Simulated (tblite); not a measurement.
**C$_{3}$H$_{4}$B: frequency calculation**

System: C$_{3}$H$_{4}$B, multiplicity 2.
Method: GFN2-xTB harmonic vibrations, gas phase (tblite 0.8.0).

It belongs to a series of runs on one base structure; here: H removed from sp3 C.

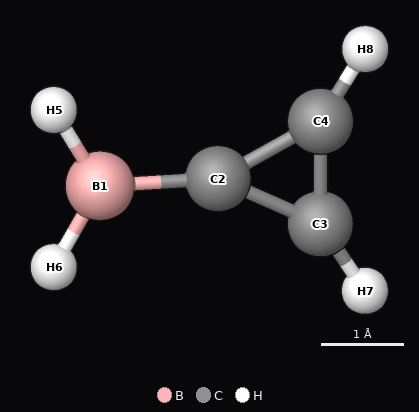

Fig. 1: The structure as given in the input (ball-and-stick view, seen at a tilt; atoms are numbered from 1 in the order of the input).

### The input
```
{"job": {"kind": "ir", "xc": "GFN2-xTB", "basis": "xTB"}, "charge": 0, "multiplicity": 2}
B      1.550978     0.115010    -0.158035
C      0.083262     0.008254    -0.010305
C     -1.225692    -0.401530    -0.469294
C     -1.156676     0.229266     0.701163
H      2.179625     0.639838     0.682049
H      2.070888    -0.326359    -1.112847
H     -1.828581    -0.871102    -1.209311
H     -1.664747     0.616035     1.552015
```

The first line tells a small driver script what to run in tblite; the rest is the geometry in Å.

Run as:
```bash
OMP_NUM_THREADS=1 python <driver script> task.json out
```

### Log
```
mode    cm-1     km/mol
  1     251.5      0.00
  2     264.1      0.02
  3     272.0      0.95
  4     717.6     46.08
  5     727.5     11.38
  6     734.9      0.01
  7     767.6     76.71
  8     805.0     12.67
  9     871.5      7.94
 10     919.9      9.77
 11     931.7      0.19
 12    1185.3     85.38
 13    1497.0     17.70
 14    1765.2     13.78
 15    2597.2    165.45
 16    2619.0    188.25
 17    3202.8      4.84
 18    3226.8      3.42
```

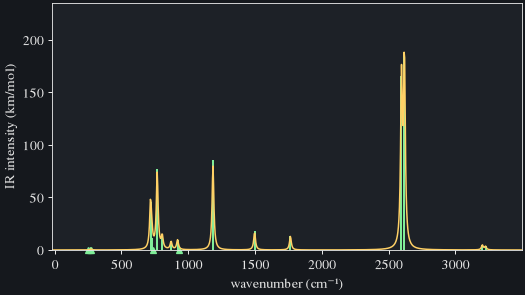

Fig. 2: Harmonic infrared spectrum, unscaled: sticks (degenerate modes added up, dark ones marked on the axis) with a Lorentzian envelope of 16 cm⁻¹ full width, scaled to the tallest stick. 18 modes from 252 to 3227 cm⁻¹, none imaginary. The strongest line is at 2619 cm⁻¹ (188 km/mol).

### Key numbers

| quantity | value |
| --- | --- |
| outcome | converged |
| total energy | −259.3282 eV |
| zero-point energy | 33.3900 kcal/mol |
| hardware | 1 CPU thread, shared host |
| peak memory | 0.17 GiB |

Cost: the GFN2-xTB harmonic vibrations run behind this (8 atoms in its input) took 0.11 s on one thread of Arm Neoverse V1. The machine was shared, so the time is rough.
